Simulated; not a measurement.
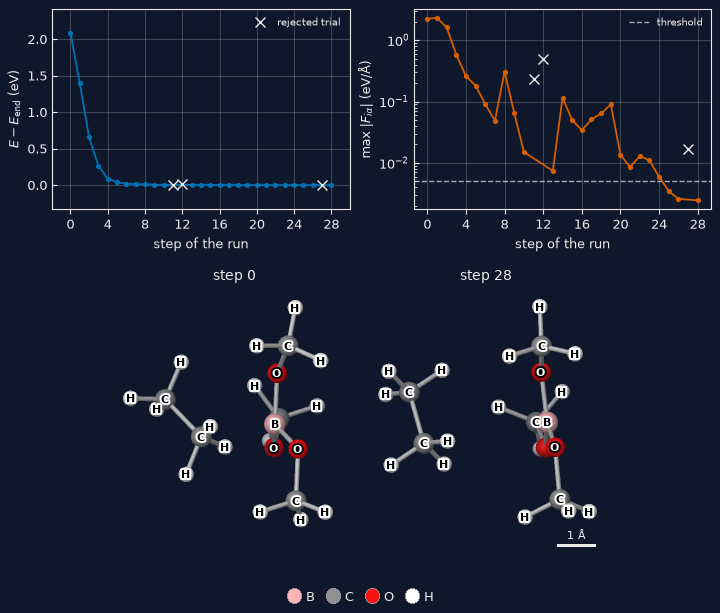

First and last geometry of a relaxation of C₅H₁₅BO₃ (started from a transition state, displaced along its imaginary mode), with the history of the run. The picture is a ball-and-stick view, seen from a free direction.

Theory: RKS PBE0-D4/def2-TZVP. Settings: force threshold 0.005 eV/Å; at most 200 steps.

Question: What do the curves and the structures tell?

Answer: It converged. The atom that moves furthest after the best rigid fit is an H atom (1.28 Å). Largest moves by element: H 1.28 Å, C 0.78 Å, B 0.58 Å, O 0.55 Å. Among the contacts that change: B–H 1.571 → 3.021 Å, B–C 2.044 → 3.399 Å, B–O 1.432 → 1.363 Å, B–O 1.397 → 1.362 Å. Among the angles between lasting bonds that change: H–C–H 132.3° → 107.4°, H–C–H 92.0° → 107.5°, C–C–H 103.3° → 111.4°. The energy falls by 2.084 eV in 25 accepted moves (28 points after the start). The largest force component goes from 2.2 to 0.0025 eV/Å. The line search rejected the trial steps at points 11, 12, 27 of the run, counted from 0. The forces were under the threshold at step 25 (counted from 0), but the run went on from there.

Timing: the PBE0-D4/def2-TZVP run behind this (24 atoms in its input) took 98 s of wall time on one NVIDIA H100 GPU, with 4 threads (processor not recorded). Launch command: `dft run in.yaml --threads 4 --pin off --events-out ev --progress --plain --max-ram 66560MiB --backend cuda --devices 0, --max-vram 37GiB`. The GPU was shared, and the program was a development build.
